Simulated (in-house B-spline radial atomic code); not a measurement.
A free I atom; electrons: [Kr] 4d10 5s2 5p5 (high spin). All runs are non-relativistic, spin-polarised and spherical, computed with an in-house B-spline radial code. Hartree-Fock is the average over the configuration. Wanted, and plotted below: the eigenvalue (eV) of the 5s down orbital by 5 methods.

The deepest is Hartree-Fock (−21.1) and the shallowest RPBE (−15.6), a spread of 5.49 eV. In order (eV): Hartree-Fock (−21.1), SCAN (−16.2), LDA (VWN5) (−15.9), PBE (−15.7), RPBE (−15.6). On the whole, exact exchange removes self-interaction and deepens occupied levels.

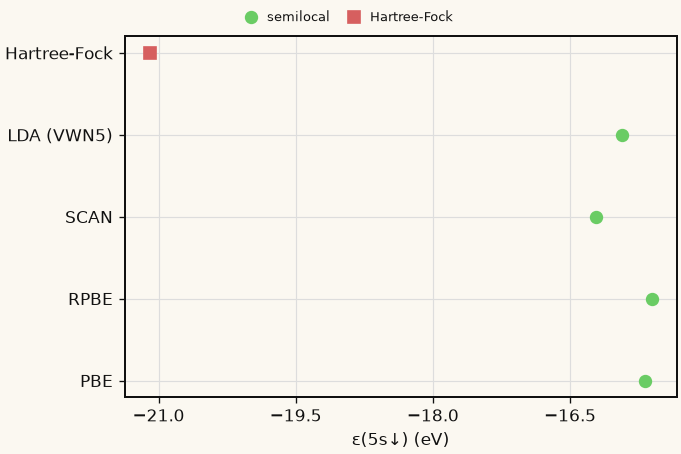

Time and hardware: 5 timed runs behind this took 0.25 to 0.57 s of wall time each (median 0.37 s), on one thread (processor not recorded).
